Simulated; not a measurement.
# Surface energy of Ru against broken bonds

Calculated with an electronic-structure code: Kohn-Sham DFT, PBE, PAW (set soft_2), plane waves; cutoff 420 eV, fermi-dirac smearing of 0.1 eV; level PBE. Slabs were relaxed with PBE at fixed cell edges. The surface energy is the slab's free energy less that of as many bulk atoms, over twice the area. Neighbours are counted within 3.18 Å in the slab as cut, where a bulk atom has 12.

| missing neighbours (per Å²) | surface energy (J/m²) | face |
| --- | --- | --- |
| 0.4699 | 2.582 | Ru(001) |
| 0.5163 | ? | ? |
| 0.5280 | 2.901 | Ru(101) |
| 0.5793 | 3.126 | Ru(102) |
| 0.5874 | 3.137 | Ru(112) |
| 0.5962 | 3.332 | Ru(110) |
| 0.6157 | 3.277 | Ru(111) |

**Question.** Fit a straight line to the rows given and interpolate to the withheld row.

Worked fit:

In a broken-bond picture the surface energy v is a line in u, the number of missing neighbours per area.

| u (per Å²) | v (J/m²) |
| --- | --- |
| 0.469949 | 2.5824 |
| 0.527975 | 2.9015 |
| 0.579252 | 3.1262 |
| 0.587380 | 3.1369 |
| 0.596220 | 3.3323 |
| 0.615680 | 3.2771 |

With n = 6: mean u = 0.562743, mean v = 3.0594, Σ(u − ū)² = 0.014622, Σ(u − ū)(v − v̄) = 0.073425. Slope b = 0.073425 / 0.014622 = 5.0215; intercept a = v̄ − b ū = 0.23358.

At u = 0.5163, v = a + b u.

Prediction at 0.5163: 2.826 J/m². The run gave 2.931 J/m², so the fit is low by 0.10 J/m² (3.6 % of the value).

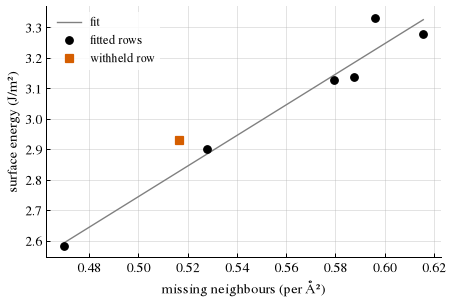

The fit, the rows that it rests on and the withheld row.

The withheld face is Ru(100). The slope is worth 0.31 eV a missing neighbour; a pure pair model would have no intercept, and this fit has 0.23 J/m². The count doesn't put all faces in the order of their energies. Among the rows given, the largest miss of the fit is at 0.5962, by 0.10 J/m² (14 % of the range of the table).

Limits: Thin slabs, unlike meshes and one lattice constant for all functionals.

Wall times in the study that this comes from, which may hold more runs than are used here (Ru), all on 1 × NVIDIA H100 80GB HBM3 with 6 threads of AMD EPYC 7R13 (Zen 3), shared host:

| run | level | atoms | k-mesh | cutoff | runs | wall time |
| --- | --- | --- | --- | --- | --- | --- |
| SCF | PBE | 2 to 32 | 4×5×1 to 23×23×13 | 420 eV | 28 | 4.1 to 13 s each |
| relaxation of atoms | PBE | 20 to 32 | 4×5×1 to 7×5×1 | 420 eV | 7 | 6.3 to 15 s each |
| SCF and DOS | PBE | 20 to 32 | 6×7×1 to 9×8×1 | 420 eV | 7 | 5.1 to 15 s each |
| SCF | r2SCAN | 2 to 32 | 6×7×1 to 23×23×13 | 500 eV | 14 | 3.8 to 12 s each |
| SCF | PBEsol | 2 to 32 | 6×7×1 to 23×23×13 | 420 eV | 14 | 4 to 9.7 s each |

[Hosts, paths, dates, database ids (printed as entryN), source tags and the programs' standing remarks are cut or masked in the printed files.]
